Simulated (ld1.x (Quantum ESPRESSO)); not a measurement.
# Pseudopotential generation for platinum: PAW, PBEsol

Aim: build the potential from the settings below, then test how well it stands in for the atom: other configurations, scattering, ghost states and the plane-wave cutoff that it needs.

The numbers are computed with ld1.x (Quantum ESPRESSO) 7.5 (PBEsol, scalar-relativistic, spin-unpolarised reference atom).

## 1. The design

The settings as typed:

```json
{"element": "platinum (Pt, Z = 78)", "type": "PAW", "frozen core": "[Kr] 4d10 4f14", "valence charge": "18", "reference configuration": "5s2 5p6 5d9 6s1 6p0", "partial waves": "5s (bound): rcut 1.20, rcutus 1.50 bohr; 6s (bound): rcut 1.20, rcutus 1.50 bohr; 5p (bound): rcut 1.45, rcutus 1.95 bohr; 6p (bound, empty): rcut 1.45, rcutus 1.95 bohr; 5d (bound): rcut 1.50, rcutus 1.75 bohr; 5d channel at 3.35 Ry: rcut 1.50, rcutus 1.75 bohr", "local potential": "all-electron potential smoothed inside 1.45 bohr (lloc = -1)", "core correction": "Bessel-smoothed model core inside 1.55 bohr", "augmentation charge": "BESSEL, radius 1.25 bohr"}
```

## 2. Generation

The input, Pt.in:

```
 &input
   title='Pt', zed=78., rel=1, dft='PBESOL', iswitch=3,
   config='[Xe] 4f14 5d9 6s1 6p0',
   nld=3, rlderiv=2.15, eminld=-9.0, emaxld=5.0, deld=0.04
 /
 &inputp
   pseudotype=3, lpaw=.true., tm=.true., lloc=-1, rcloc=1.45,
   nlcc=.true., new_core_ps=.true., rcore=1.55,
   which_augfun='BESSEL', rmatch_augfun=1.25,
   file_pseudopw='Pt.UPF', file_wfcaegen='ae.wfc', file_wfcncgen='nc.wfc', file_beta='beta', file_chi='chi', file_wfcusgen='us.wfc'
 /
6
5S  1  0   2.00   0.00  1.20  1.50  0.0
6S  2  0   1.00   0.00  1.20  1.50  0.0
5P  2  1   6.00   0.00  1.45  1.95  0.0
6P  3  1   0.00   0.00  1.45  1.95  0.0
5D  3  2   9.00   0.00  1.50  1.75  0.0
5D  3  2   0.00   3.35  1.50  1.75  0.0
 &test
   configts(1)='5s2 5p6 5d9 6s1 6p0'
 /
```

The run is started by

```console
$ ld1.x < Pt.in > Pt.out
```

The output, Pt.out (without the banner and most projector matrices):

```text
     Program LD1 v.7.5
     --------------------------- All-electron run ----------------------------

     Pt
     scalar relativistic calculation

     atomic number is 78.00
     dft =PBESOL   lsd =0 sic =0 latt =0  beta=0.20 tr2=1.0E-14
     Exchange-correlation= PBESOL
                           (   1   4  10   8   0   0   0)
     mesh =1277 r(mesh) =  98.81913 a.u. xmin = -7.00 dx = 0.01250
     1 Ry =  13.60569312 eV, c = 137.03599908

     n l     nl                  e(Ry)          e(Ha)          e(eV)
     1 0     1S 1( 2.00)     -5763.1273     -2881.5637    -78411.3417
     2 0     2S 1( 2.00)     -1012.4421      -506.2211    -13774.9768
     2 1     2P 1( 6.00)      -877.4235      -438.7117    -11937.9549
     3 0     3S 1( 2.00)      -237.8008      -118.9004     -3235.4442
     3 1     3P 1( 6.00)      -198.4911       -99.2456     -2700.6090
     4 0     4S 1( 2.00)       -51.0745       -25.5373      -694.9040
     4 1     4P 1( 6.00)       -38.1844       -19.0922      -519.5247
     3 2     3D 1(10.00)      -155.8772       -77.9386     -2120.8178
     5 0     5S 1( 2.00)        -7.4881        -3.7441      -101.8808
     5 1     5P 1( 6.00)        -4.1189        -2.0594       -56.0404
     4 2     4D 1(10.00)       -22.5406       -11.2703      -306.6800
     4 3     4F 1(14.00)        -5.1551        -2.5776       -70.1388
     5 2     5D 1( 9.00)        -0.4533        -0.2266        -6.1670
     6 0     6S 1( 1.00)        -0.4187        -0.2094        -5.6971
     6 1     6P 1( 0.00)        -0.0572        -0.0286        -0.7784

     final scf error:  7.2E-15 reached in  42 iterations

     Etot =  -36816.733068 Ry,  -18408.366534 Ha, -500917.171913 eV

     Ekin =   41068.331095 Ry,   20534.165548 Ha,  558763.109956 eV
     Encl =  -91511.185894 Ry,  -45755.592947 Ha,-1245073.112596 eV
     Eh   =   14324.191135 Ry,    7162.095568 Ha,  194890.548824 eV
     Exc  =    -698.069405 Ry,    -349.034702 Ha,   -9497.718098 eV

     normalization and overlap integrals

     s(1S/1S) =  1.000000  <r> =   0.0171  <r2> =    0.0004  r(max) =   0.0106
     s(2S/2S) =  1.000000  <r> =   0.0724  <r2> =    0.0062  r(max) =   0.0612
     s(2P/2P) =  1.000000  <r> =   0.0652  <r2> =    0.0052  r(max) =   0.0507
     s(3S/3S) =  1.000000  <r> =   0.1871  <r2> =    0.0401  r(max) =   0.1726
     s(3P/3P) =  1.000000  <r> =   0.1882  <r2> =    0.0411  r(max) =   0.1726
     s(4S/4S) =  1.000000  <r> =   0.4151  <r2> =    0.1945  r(max) =   0.3890
     s(4P/4P) =  1.000000  <r> =   0.4420  <r2> =    0.2221  r(max) =   0.4089
     s(3D/3D) =  1.000000  <r> =   0.1705  <r2> =    0.0340  r(max) =   0.1396
     s(5S/5S) =  1.000000  <r> =   0.9521  <r2> =    1.0177  r(max) =   0.8657
     s(5P/5P) =  1.000000  <r> =   1.1044  <r2> =    1.3820  r(max) =   0.9810
     s(4D/4D) =  1.000000  <r> =   0.4683  <r2> =    0.2536  r(max) =   0.4193
     s(4F/4F) =  1.000000  <r> =   0.5162  <r2> =    0.3248  r(max) =   0.3842
     s(5D/5D) =  1.000000  <r> =   1.6986  <r2> =    3.5132  r(max) =   1.2596
     s(6S/6S) =  1.000000  <r> =   2.9113  <r2> =    9.7729  r(max) =   2.3828
     s(6P/6P) =  1.000000  <r> =   5.0409  <r2> =   31.0227  r(max) =   3.5995

     ------------------------ End of All-electron run ------------------------

     --------------------- Generating PAW atomic setup --------------------

      Generating local potential from pseudized AE potential:
      Matching radius rcloc =   1.4500

      Local pseudo, rcloc= 1.445 Estimated cut-off energy=    12.20 Ry

      Computing core charge for nlcc:

       r > 1.56 : true rho core
      Core charge pseudized with two Bessel functions
      Integrated core pseudo-charge :   1.62
      Wfc-us  5S rcutus= 1.482  Estimated cut-off energy=    25.11 Ry
      Wfc-us  6S rcutus= 1.482  Estimated cut-off energy=    49.95 Ry
      Wfc-us  5P rcutus= 1.951  Estimated cut-off energy=    23.02 Ry
      Wfc-us  6P rcutus= 1.951  Estimated cut-off energy=    42.86 Ry
      Wfc-us  5D rcutus= 1.765  Estimated cut-off energy=    36.92 Ry
      Wfc-us  5D rcutus= 1.765  Estimated cut-off energy=    63.24 Ry

     Required augmentation: BESSEL   radius:    1.250000
     Suggested rho cutoff for augmentation:  62.58 Ry

     Estimated PAW energy = -906.062746 Ryd

     The PAW screened D coefficients
    17.00724     6.89801     0.00000     0.00000     0.00000     0.00000
     6.89801     2.67011     0.00000     0.00000     0.00000     0.00000
     0.00000     0.00000    -0.33799     1.65376     0.00000     0.00000
     0.00000     0.00000     1.65376     0.86698     0.00000     0.00000
     0.00000     0.00000     0.00000     0.00000     0.29953     0.62877
     0.00000     0.00000     0.00000     0.00000     0.62877     0.32899

     The PAW descreened D coefficients (US)
     3.54888     0.91285     0.00000     0.00000     0.00000     0.00000
     0.91285     0.03858     0.00000     0.00000     0.00000     0.00000
     0.00000     0.00000     6.97608    -1.50183     0.00000     0.00000
     0.00000     0.00000    -1.50183    -1.84079     0.00000     0.00000
     0.00000     0.00000     0.00000     0.00000     1.38716    -0.11056
     0.00000     0.00000     0.00000     0.00000    -0.11056    -2.30456

     ------------------- End of pseudopotential generation -------------------

     [... the all-electron block is printed once more ...]


     Computing logarithmic derivative in   2.14269
     Computing logarithmic derivative in   2.14269
     Computing the partial wave expansion
     R is outside the sphere for l=    0 j= 0.00
     R is outside the sphere for l=    0 j= 0.00
     R is outside the sphere for l=    1 j= 0.00
     R is outside the sphere for l=    1 j= 0.00
     R is outside the sphere for l=    2 j= 0.00
     R is outside the sphere for l=    2 j= 0.00

     ---------------------- Testing the pseudopotential ----------------------

     Pt
     scalar relativistic calculation

     atomic number is 78.00   valence charge is 18.00
     dft = SLA  PW   PSX  PSC   lsd =0 sic =0 latt =0  beta=0.20 tr2=1.0E-14
     mesh =1277 r(mesh) =  98.81913 xmin = -7.00 dx = 0.01250

     n l     nl             e AE (Ry)        e PS (Ry)    De AE-PS (Ry)
     1 0     5S   1( 2.00)       -7.48810       -7.48798       -0.00012
     2 1     5P   1( 6.00)       -4.11890       -4.11881       -0.00008
     3 2     5D   1( 9.00)       -0.45326       -0.45325       -0.00002
     2 0     6S   1( 1.00)       -0.41873       -0.41871       -0.00002
     3 1     6P   1( 0.00)       -0.05721       -0.05722        0.00001

     eps = 7.3E-15  iter = 30

     Etot =  -36816.733068 Ry,  -18408.366534 Ha, -500917.171913 eV
     Etotps =  -906.062743 Ry,    -453.031371 Ha,  -12327.611625 eV

     Ekin =     413.372839 Ry,     206.686420 Ha,    5624.223993 eV
     Encl =    -824.958331 Ry,    -412.479165 Ha,  -11224.129885 eV
     Ehrt =     203.592313 Ry,     101.796156 Ha,    2770.014530 eV
     Ecxc =    -698.069564 Ry,    -349.034782 Ha,   -9497.720262 eV
     (Ecc =      -1.641911 Ry,      -0.820955 Ha,     -22.339337 eV)

     ---------------------- End of pseudopotential test ----------------------
```

It took 7 s on 1 thread, shared host. This counts the later configuration tests of the new file too.

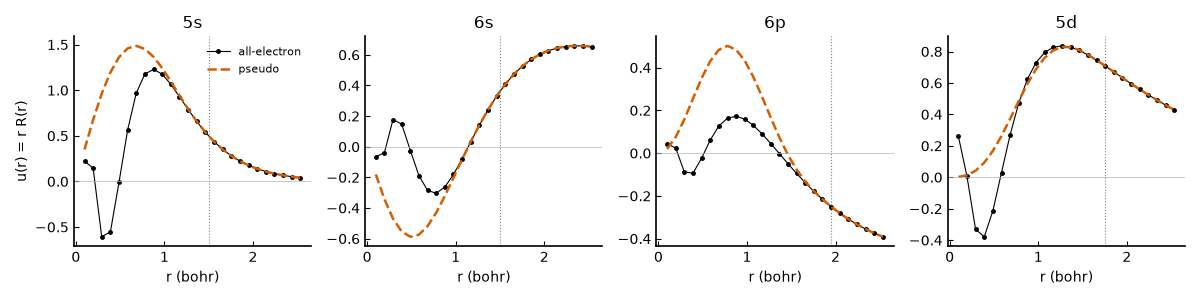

All-electron and pseudo partial waves (5s, 6s, 6p, 5d), with the matching radii dotted. The curves join 26 sampled radii, too few to resolve the innermost nodes.

(Part 1 of 2 ends here.)
